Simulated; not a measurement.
# Zone-centre vibrations of HfO₂

A single layer of HfO₂ with a hexagonal cell, 1.9 Å from its lowest to its highest nuclei; a = 3.196 Å in the plane. Zone-centre modes computed with LDA by linear response. Each line is drawn with a width of 12 cm⁻¹, chosen for the plot; the lines are those of transverse modes.

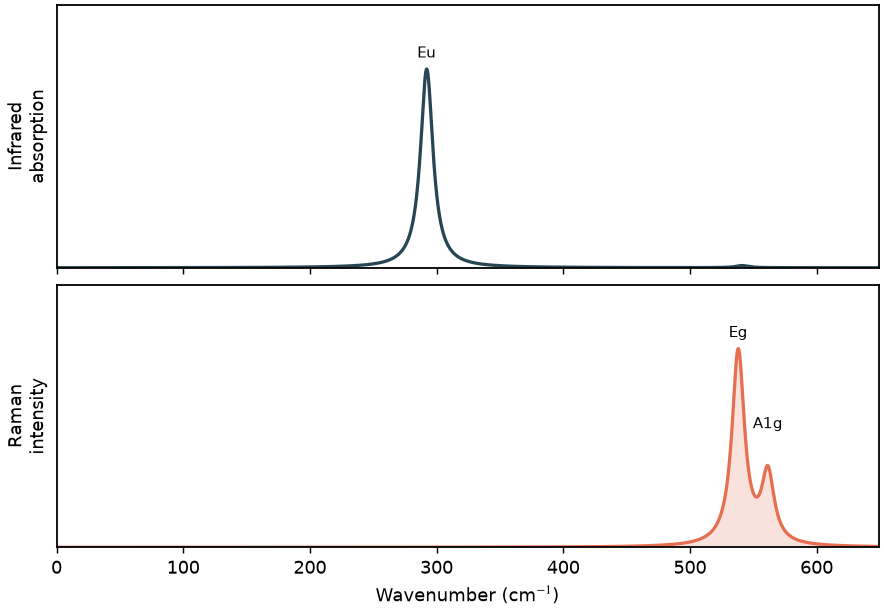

Of the 9 modes at the zone centre three are acoustic. The other 6 lie at four frequencies. In the infrared spectrum the Eu mode at 292.2 cm⁻¹ stands out. The strongest Raman line is the Eg one at 538.1 cm⁻¹. The crystal has a centre of inversion, so no mode shows in both spectra.

| frequency (cm⁻¹) | modes | symmetry | infrared (strongest = 100) | Raman (strongest = 100) |
| --- | --- | --- | --- | --- |
| 292.2 | 2 | Eu | 100 | 0 |
| 538.1 | 2 | Eg | 0 | 100 |
| 541.1 | 1 | A2u | 1.1 | 0 |
| 561.5 | 1 | A1g | 0 | 36 |

Cost of the run (DFPT phonons and Raman tensors, LDA, HfO2, 3 atoms, k-mesh 12×12×1, cutoff 420 eV): 2.4 min of wall time on 8 threads of Arm Neoverse V2, shared host.
